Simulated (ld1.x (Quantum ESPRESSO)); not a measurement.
**Iodine: generating and testing a TM potential**

Do these settings give a usable potential? It is generated, then checked for transferability, scattering, ghosts and hardness.

Program: ld1.x (Quantum ESPRESSO) 7.5. Reference atom: PBE, scalar-relativistic, spherical and spin-unpolarised. All values are calculated.

## 1. The design

The settings as typed:

| Quantity | Value |
| --- | --- |
| element | iodine (I, Z = 53) |
| type | norm-conserving Troullier–Martins (Kleinman–Bylander form) |
| frozen core | [Kr] |
| valence charge | 17 |
| reference configuration | 4d10 5s2 5p5 |
| partial waves | 5s (bound): rc 1.45 bohr; 5p (bound): rc 1.85 bohr; 4d (bound): rc 0.95 bohr |
| local potential | the d channel |
| core correction | not asked for |

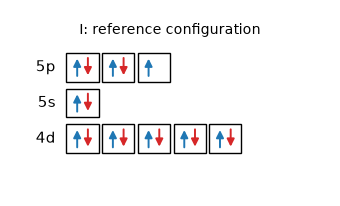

The outer shells as boxes. The arrows follow Hund's rule for the drawing; the calculation itself is spin-unpolarised.

## 2. The generation run

I.in

```
 &input
   title='I', zed=53., rel=1, dft='PBE', iswitch=3,
   config='[Kr] 4d10 5s2 5p5',
   nld=3, rlderiv=2.00, eminld=-6.0, emaxld=5.0, deld=0.02
 /
 &inputp
   pseudotype=2, tm=.true., lloc=2,
   nlcc=.false.,
   file_pseudopw='I.UPF', file_wfcaegen='ae.wfc', file_wfcncgen='nc.wfc', file_beta='beta', file_chi='chi'
 /
3
5S  1  0   2.00   0.00  1.45  1.45  0.0
5P  2  1   5.00   0.00  1.85  1.85  0.0
4D  3  2  10.00   0.00  0.95  0.95  0.0
 &test
   configts(1)='4d10 5s2 5p5'
 /
```

The run is started by

```bash
$ ld1.x < I.in > I.out
```

The output, I.out (without the banner and most projector matrices):

```text
     Program LD1 v.7.5
     --------------------------- All-electron run ----------------------------

     I
     scalar relativistic calculation

     atomic number is 53.00
     dft =PBE   lsd =0 sic =0 latt =0  beta=0.20 tr2=1.0E-14
     Exchange-correlation= PBE
                           (   1   4   3   4   0   0   0)
     mesh =1247 r(mesh) =  99.95380 a.u. xmin = -7.00 dx = 0.01250
     1 Ry =  13.60569312 eV, c = 137.03599908

     n l     nl                  e(Ry)          e(Ha)          e(eV)
     1 0     1S 1( 2.00)     -2424.3583     -1212.1792    -32985.0753
     2 0     2S 1( 2.00)      -374.5694      -187.2847     -5096.2757
     2 1     2P 1( 6.00)      -336.1798      -168.0899     -4573.9590
     3 0     3S 1( 2.00)       -75.5998       -37.7999     -1028.5883
     3 1     3P 1( 6.00)       -63.1611       -31.5805      -859.3504
     4 0     4S 1( 2.00)       -13.2735        -6.6367      -180.5947
     4 1     4P 1( 6.00)        -9.3762        -4.6881      -127.5694
     3 2     3D 1(10.00)       -44.5378       -22.2689      -605.9680
     4 2     4D 1(10.00)        -3.6954        -1.8477       -50.2791
     5 0     5S 1( 2.00)        -1.2794        -0.6397       -17.4072
     5 1     5P 1( 5.00)        -0.5208        -0.2604        -7.0858

     final scf error:  6.9E-15 reached in  24 iterations

     Etot =  -14232.800439 Ry,   -7116.400219 Ha, -193647.115053 eV

     Ekin =   14939.887313 Ry,    7469.943657 Ha,  203267.522078 eV
     Encl =  -34438.631382 Ry,  -17219.315691 Ha, -468561.450163 eV
     Eh   =    5627.968328 Ry,    2813.984164 Ha,   76572.409982 eV
     Exc  =    -362.024698 Ry,    -181.012349 Ha,   -4925.596949 eV

     normalization and overlap integrals

     s(1S/1S) =  1.000000  <r> =   0.0272  <r2> =    0.0010  r(max) =   0.0175
     s(2S/2S) =  1.000000  <r> =   0.1172  <r2> =    0.0162  r(max) =   0.0995
     s(2P/2P) =  1.000000  <r> =   0.1025  <r2> =    0.0128  r(max) =   0.0794
     s(3S/3S) =  1.000000  <r> =   0.3141  <r2> =    0.1127  r(max) =   0.2843
     s(3P/3P) =  1.000000  <r> =   0.3121  <r2> =    0.1130  r(max) =   0.2807
     s(4S/4S) =  1.000000  <r> =   0.7400  <r2> =    0.6185  r(max) =   0.6820
     s(4P/4P) =  1.000000  <r> =   0.7920  <r2> =    0.7147  r(max) =   0.7169
     s(3D/3D) =  1.000000  <r> =   0.2886  <r2> =    0.0986  r(max) =   0.2327
     s(4D/4D) =  1.000000  <r> =   0.9213  <r2> =    0.9944  r(max) =   0.7825
     s(5S/5S) =  1.000000  <r> =   1.9657  <r2> =    4.3827  r(max) =   1.6984
     s(5P/5P) =  1.000000  <r> =   2.4752  <r2> =    7.0926  r(max) =   2.0233

     ------------------------ End of All-electron run ------------------------

     --------------------- Generating NC pseudopotential ---------------------

      Generating local pot.: lloc=2, matching radius rcloc =   0.9500

      Wfc   5S  rcut= 1.462  Using Troullier-Martins method

      Wfc   5P  rcut= 1.831  Using Troullier-Martins method

     ------------------- End of pseudopotential generation -------------------

     [... the all-electron block is printed once more ...]


     Computing logarithmic derivative in   2.01069
     Computing logarithmic derivative in   2.01069
     Computing the partial wave expansion
     R is outside the sphere for l=    0 j= 0.00
     R is outside the sphere for l=    1 j= 0.00
       no projector for channel:   2

     ---------------------- Testing the pseudopotential ----------------------

     I
     scalar relativistic calculation

     atomic number is 53.00   valence charge is 17.00
     dft =PBE   lsd =0 sic =0 latt =0  beta=0.20 tr2=1.0E-14
     mesh =1247 r(mesh) =  99.95380 xmin = -7.00 dx = 0.01250

     n l     nl             e AE (Ry)        e PS (Ry)    De AE-PS (Ry)
     3 2     4D   1(10.00)       -3.69545       -3.69550        0.00006
     1 0     5S   1( 2.00)       -1.27940       -1.27940       -0.00000
     2 1     5P   1( 5.00)       -0.52079       -0.52079       -0.00000

     eps = 1.5E-15  iter = 22

     Etot =  -14232.800439 Ry,   -7116.400219 Ha, -193647.115053 eV
     Etotps =  -219.251187 Ry,    -109.625593 Ha,   -2983.064362 eV

     Ekin =     143.654486 Ry,      71.827243 Ha,    1954.518846 eV
     Encl =    -531.941851 Ry,    -265.970925 Ha,   -7237.437579 eV
     Ehrt =     183.704943 Ry,      91.852471 Ha,    2499.433074 eV
     Ecxc =     -21.818451 Ry,     -10.909225 Ha,    -296.855146 eV
     Epseu=       7.149687 Ry,       3.574843 Ha,      97.276443 eV

     ---------------------- End of pseudopotential test ----------------------
```

Wall time 1.8 s (1 thread of Neoverse-N1, shared host). (Generation and the later configuration tests together.)

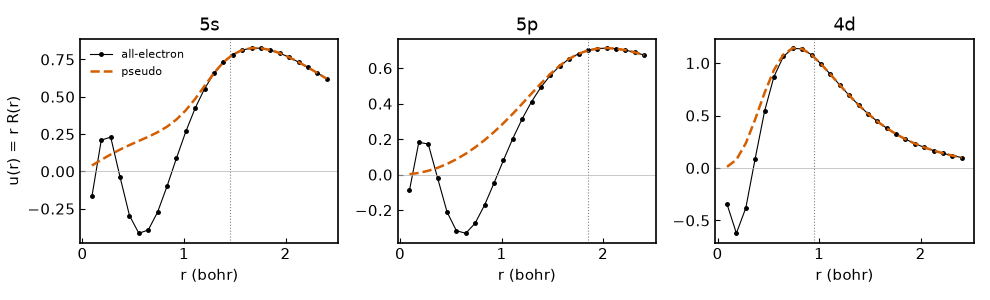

Bound waves of the atom and their pseudo partners (5s, 5p, 4d), with the matching radii dotted. The curves join 26 sampled radii, too few to resolve the innermost nodes.

## 3. Testing the new file in other configurations

I.test.in

```
 &input
   title='I', zed=53., rel=1, dft='PBE', iswitch=2,
   config='[Kr] 4d10 5s2 5p5'
 /
 &test
   file_pseudo='I.UPF', nconf=8,
   configts(1)='4d10 5s2 5p5',
   configts(2)='4d10 5s2 5p4',
   configts(3)='4d10 5s2 5p3',
   configts(4)='4d10 5s2 5p2',
   configts(5)='4d9 5s2 5p5',
   configts(6)='4d10 5s1 5p6',
   configts(7)='4d10 5s2 5p5.3',
   configts(8)='4d10 5s1 5p5'
 /
```

The run is started by

```bash
$ ld1.x < I.test.in > I.test.out
```

I.test.out, the pseudopotential blocks:

```text
     ---------------------- Testing the pseudopotential ----------------------

     I
     scalar relativistic calculation

     atomic number is 53.00   valence charge is 17.00
     dft =PBE   lsd =0 sic =0 latt =0  beta=0.20 tr2=1.0E-14
     mesh =1247 r(mesh) =  99.95380 xmin = -7.00 dx = 0.01250

     n l     nl             e AE (Ry)        e PS (Ry)    De AE-PS (Ry)
     3 2     4D   1(10.00)       -3.69545       -3.69550        0.00006
     1 0     5S   1( 2.00)       -1.27940       -1.27940       -0.00000
     2 1     5P   1( 5.00)       -0.52079       -0.52079       -0.00000

     eps = 1.5E-15  iter = 22

     Etot =  -14232.800439 Ry,   -7116.400219 Ha, -193647.115053 eV
     Etotps =  -219.251187 Ry,    -109.625593 Ha,   -2983.064362 eV

     Ekin =     143.654486 Ry,      71.827243 Ha,    1954.518846 eV
     Encl =    -531.941851 Ry,    -265.970925 Ha,   -7237.437579 eV
     Ehrt =     183.704943 Ry,      91.852471 Ha,    2499.433074 eV
     Ecxc =     -21.818451 Ry,     -10.909225 Ha,    -296.855146 eV
     Epseu=       7.149687 Ry,       3.574843 Ha,      97.276443 eV

     ---------------------- End of pseudopotential test ----------------------

     ---------------------- Testing the pseudopotential ----------------------

     I
     [...]
     n l     nl             e AE (Ry)        e PS (Ry)    De AE-PS (Ry)
     3 2     4D   1(10.00)       -4.39627       -4.39158       -0.00470
     1 0     5S   1( 2.00)       -1.92933       -1.92871       -0.00062
     2 1     5P   1( 4.00)       -1.12812       -1.12785       -0.00027

     eps = 4.7E-15  iter = 26

     Etot =  -14231.982320 Ry,   -7115.991160 Ha, -193635.983973 eV
     Etotps =  -218.432953 Ry,    -109.216477 Ha,   -2971.931732 eV
     dEtot_ae =       0.818119 Ry
     dEtot_ps =       0.818233 Ry,   Delta E=      -0.000114 Ry

     [...]
     ---------------------- End of pseudopotential test ----------------------

     ---------------------- Testing the pseudopotential ----------------------

     I
     [...]
     n l     nl             e AE (Ry)        e PS (Ry)    De AE-PS (Ry)
     3 2     4D   1(10.00)       -5.18798       -5.17556       -0.01241  !
     1 0     5S   1( 2.00)       -2.64620       -2.64448       -0.00172
     2 1     5P   1( 3.00)       -1.79929       -1.79843       -0.00087

     eps = 5.8E-15  iter = 21

     Etot =  -14230.523651 Ry,   -7115.261826 Ha, -193616.137782 eV
     Etotps =  -216.974424 Ry,    -108.487212 Ha,   -2952.087435 eV
     dEtot_ae =       2.276787 Ry
     dEtot_ps =       2.276762 Ry,   Delta E=       0.000025 Ry

     [...]
     ---------------------- End of pseudopotential test ----------------------

     ---------------------- Testing the pseudopotential ----------------------

     I
     [...]
     n l     nl             e AE (Ry)        e PS (Ry)    De AE-PS (Ry)
     3 2     4D   1(10.00)       -6.05451       -6.03119       -0.02332  !
     1 0     5S   1( 2.00)       -3.41498       -3.41152       -0.00346
     2 1     5P   1( 2.00)       -2.52054       -2.51854       -0.00200

     eps = 8.7E-15  iter = 18

     Etot =  -14228.368071 Ry,   -7114.184035 Ha, -193586.809613 eV
     Etotps =  -214.819622 Ry,    -107.409811 Ha,   -2922.769855 eV
     dEtot_ae =       4.432368 Ry
     dEtot_ps =       4.431565 Ry,   Delta E=       0.000804 Ry

     [...]
     ---------------------- End of pseudopotential test ----------------------

     ---------------------- Testing the pseudopotential ----------------------

     I
     [...]
     n l     nl             e AE (Ry)        e PS (Ry)    De AE-PS (Ry)
     3 2     4D   1( 9.00)       -4.89422       -4.93153        0.03731  !
     1 0     5S   1( 2.00)       -2.08844       -2.08966        0.00122
     2 1     5P   1( 5.00)       -1.23376       -1.22693       -0.00683  !

     eps = 9.8E-15  iter = 18

     Etot =  -14228.519390 Ry,   -7114.259695 Ha, -193588.868420 eV
     Etotps =  -214.949678 Ry,    -107.474839 Ha,   -2924.539351 eV
     dEtot_ae =       4.281049 Ry
     dEtot_ps =       4.301509 Ry,   Delta E=      -0.020460 Ry

     [...]
     ---------------------- End of pseudopotential test ----------------------

     ---------------------- Testing the pseudopotential ----------------------

     I
     [...]
     n l     nl             e AE (Ry)        e PS (Ry)    De AE-PS (Ry)
     3 2     4D   1(10.00)       -3.79157       -3.79741        0.00585  !
     1 0     5S   1( 1.00)       -1.33222       -1.33228        0.00006
     2 1     5P   1( 6.00)       -0.55997       -0.55972       -0.00026

     eps = 4.6E-15  iter = 21

     Etot =  -14232.034993 Ry,   -7116.017496 Ha, -193636.700626 eV
     Etotps =  -218.485536 Ry,    -109.242768 Ha,   -2972.647159 eV
     dEtot_ae =       0.765446 Ry
     dEtot_ps =       0.765650 Ry,   Delta E=      -0.000204 Ry

     [...]
     ---------------------- End of pseudopotential test ----------------------

     ---------------------- Testing the pseudopotential ----------------------

     I
     [...]
     n l     nl             e AE (Ry)        e PS (Ry)    De AE-PS (Ry)
     3 2     4D   1(10.00)       -3.50690       -3.50784        0.00094
     1 0     5S   1( 2.00)       -1.10122       -1.10133        0.00011
     2 1     5P   1( 5.30)       -0.35438       -0.35442        0.00003

     eps = 9.6E-15  iter = 21

     Etot =  -14232.931472 Ry,   -7116.465736 Ha, -193648.897846 eV
     Etotps =  -219.382258 Ry,    -109.691129 Ha,   -2984.847674 eV
     dEtot_ae =      -0.131033 Ry
     dEtot_ps =      -0.131071 Ry,   Delta E=       0.000038 Ry

     [...]
     ---------------------- End of pseudopotential test ----------------------

     ---------------------- Testing the pseudopotential ----------------------

     I
     [...]
     n l     nl             e AE (Ry)        e PS (Ry)    De AE-PS (Ry)
     3 2     4D   1(10.00)       -4.49403       -4.49549        0.00146
     1 0     5S   1( 1.00)       -1.98438       -1.98374       -0.00064
     2 1     5P   1( 5.00)       -1.17158       -1.17091       -0.00066

     eps = 3.4E-15  iter = 16

     Etot =  -14231.175313 Ry,   -7115.587657 Ha, -193625.004094 eV
     Etotps =  -217.626073 Ry,    -108.813037 Ha,   -2960.953570 eV
     dEtot_ae =       1.625126 Ry
     dEtot_ps =       1.625113 Ry,   Delta E=       0.000012 Ry

     [...]
     ---------------------- End of pseudopotential test ----------------------
```

Energies count from the reference configuration 4d10 5s2 5p5; the error is all-electron less pseudo.

```csv
valence configuration,charge,ΔE all-electron (eV),error AE − PS (meV)
4d10 5s2 5p4,+1,11.131,-1.6
4d10 5s2 5p3,+2,30.977,+0.3
4d10 5s2 5p2,+3,60.305,+11
4d9 5s2 5p5,+1,58.247,-278
4d10 5s1 5p6,0,10.414,-2.8
4d10 5s2 5p5.3,-0.3,-1.783,+0.5
4d10 5s1 5p5,+1,22.111,+0.2
```

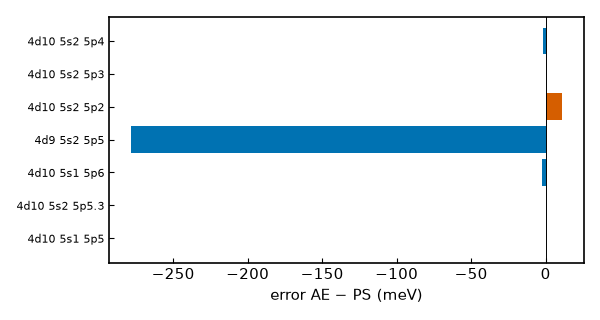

Error of the potential in each test configuration.

## 4. Does it scatter like the atom?

Taken from the files of the generation run. The phase is arctan(r·u′/u) with u = r·R, unwrapped, with energies in Ry. A pole is an energy at which the radial function vanishes at the test radius. The pseudo phase is shifted by a multiple of π to meet the all-electron one at the reference energy. Levels narrower than the energy grid can be missing from the poles. The last column is the largest difference on the grid between −1 and +1 Ry.

| channel | radius (bohr) | reference (Ry) | poles AE | poles PS | window around the reference with phases within 0.05 rad (Ry) | largest difference near zero (rad) |
| --- | --- | --- | --- | --- | --- | --- |
| s | 2.01 | -1.28 | 1.88 | 1.56 | below 2.6 | 0.013 |
| p | 2.01 | -0.52 | 3.83 | 3.50 | the whole range | 0.006 |
| d | 2.01 | -3.70 | -3.53 | -3.53 | the whole range | 0.002 |

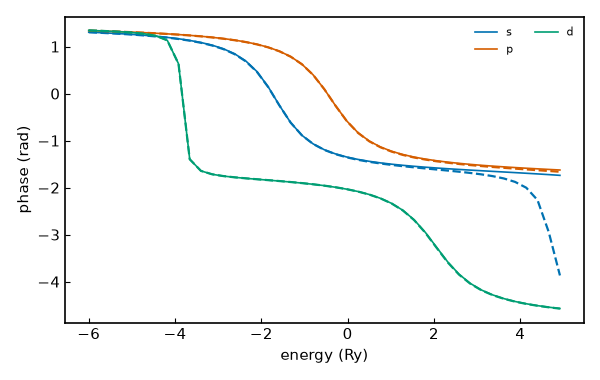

All-electron (solid) and pseudo (dashed) phases against energy.

## 5. Plane-wave convergence, by spherical Bessel functions

A separate test, outside the generator: the pseudo-atom's Hamiltonian at the reference potential is diagonalised in spherical Bessel functions j_l(qr) that vanish at 20 bohr, with q² up to the cutoff.

All-electron valence levels (Ry): 5s -1.2794, 5p -0.5208, 4d -3.6955. The lowest levels of each channel (Ry) by cutoff; the last column sums, over occupied levels, occupation times the distance from the level at 400 Ry. A positive value at high cutoff is not a bound level.

```tsv
cutoff (Ry)	s #1	s #2	p #1	p #2	d #1	f #1	Σ f·Δε (mRy)
8	-1.2125	-0.0353	-0.5094	0.0272	-0.1479	0.1154	35667.0
15	-4.4230	-1.1431	-0.5182	0.0271	-0.7361	0.1154	29879.8
25	-11.4281	-1.2450	-1.0168	-0.5141	-1.7280	0.1154	19777.3
35	-14.8876	-1.2724	-4.0927	-0.5205	-2.5512	0.1154	11458.6
50	-16.4292	-1.2754	-6.0162	-0.5207	-3.2850	0.1154	4113.6
70	-16.6934	-1.2782	-6.7948	-0.5208	-3.5955	0.1154	1002.6
100	-16.7406	-1.2788	-7.0120	-0.5208	-3.6869	0.1154	87.8
120	-16.7439	-1.2792	-7.0217	-0.5208	-3.6943	0.1154	12.5
140	-16.7442	-1.2792	-7.0221	-0.5208	-3.6953	0.1154	2.2
180	-16.7470	-1.2794	-7.0224	-0.5208	-3.6954	0.1154	1.3
200	-16.7475	-1.2794	-7.0226	-0.5208	-3.6954	0.1154	0.9
260	-16.7475	-1.2794	-7.0229	-0.5208	-3.6955	0.1154	0.2
400	-16.7475	-1.2794	-7.0230	-0.5208	-3.6955	0.1154	0.0
```

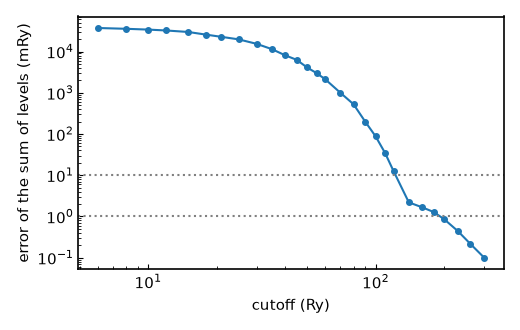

Occupation-weighted error of the valence levels against the cutoff; the dotted lines mark 10 and 1 mRy.

The sum stays within 10 mRy from 140 Ry and within 1 mRy from 200 Ry. The sum leaves out empty levels, which can need more. Ghost test: ghost states, bound below the all-electron valence or empty levels of the same l: s at -227.9 eV, p at -95.6 eV.

## 6. What came out

```
                                                quantity                            value
               cutoffs for 10 and 1 mRy, occupied levels                140 Ry and 200 Ry
                                            bound ghosts  s at -227.86 eV, p at -95.55 eV
                            largest test error (AE − PS)        -278 meV, for 4d9 5s2 5p5
largest phase difference near zero energy, channels read                        0.013 rad
```

A bound ghost (s, p) makes it unfit for use: electrons can fall into a state that the atom doesn't have. By total energies transferability is poor: the largest error is 278 meV on 58.2 eV, for 4d9 5s2 5p5. That test lies far up in energy; among those under 40 eV, nearer to bonding, the largest error is 2.8 meV. It counts as very hard, with 140 Ry needed at the looser tolerance. The slowest occupied level is 4d: taken alone it needs 140 Ry to come within 1 mRy, against 80 Ry for 5s. Near zero energy the phases of the channels with partial waves agree within 0.013 rad. All of this concerns the isolated atom, not yet a solid.
